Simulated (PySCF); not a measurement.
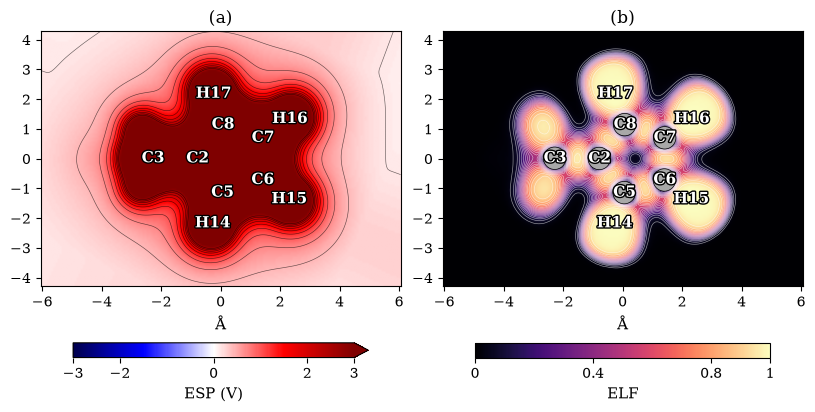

*C$_{7}$H$_{9}$Cl$_{3}$Hf (SMILES CC[c-]12->[Hf+]345([Cl])([Cl])([Cl])<-[cH]([cH]->3[cH]->41)[cH]->52). (a) molecular electrostatic potential; (b) electron localisation function on the plane of atoms C2, C8 and C7. Grey discs cover the atomic cores in the ELF map.*

Geometry: PBE0-D3(BJ)/def2-SVP; core potentials replace the inner electrons of Hf.

Computed with PySCF, B3LYP/def2-SVPD, SCF density, gas phase, scalar-relativistic core potentials on the heavy atoms.

```csv
atom,x (Å),y (Å),z (Å)
Hf,-0.2977,-0.9995,-1.8670
C,0.0507,0.2046,0.2883
C,0.6353,1.5852,0.2909
C,0.8057,2.1394,1.7026
C,0.7717,-1.0166,0.3788
C,-0.1515,-2.0906,0.3586
C,-1.4551,-1.5418,0.2659
C,-1.3302,-0.1325,0.2252
H,1.6096,1.5659,-0.2236
H,-0.0127,2.2509,-0.3010
H,1.4810,1.5076,2.2993
H,-0.1595,2.1877,2.2287
H,1.2290,3.1547,1.6745
H,1.8563,-1.1052,0.4310
H,0.0954,-3.1518,0.3876
H,-2.3848,-2.1069,0.2097
H,-2.1491,0.5807,0.1351
Cl,1.9228,-0.9989,-2.6681
Cl,-1.3217,0.8655,-2.8861
Cl,-1.3330,-2.8842,-2.8310
```

**What does the map show?**

The plane passes through C and H nuclei. C–C (1.42 Å): the ELF peaks at about 0.95 between the atoms (localised, covalent bonding). C–H (1.09 Å): the ELF climbs to about 1 towards the hydrogen, as it does in any bond to H: an ordinary covalent bond to hydrogen. C–C (1.50 Å): the ELF peaks at about 0.95 between the atoms; localised, covalent bonding. The potential has no marked negative region in this plane.

The TDDFT B3LYP/def2-SVPD run behind this (20 atoms in its input) took 4.1 min of wall time on one thread of AMD EPYC, with a peak memory of 1.7 GiB. The host was shared with other jobs.
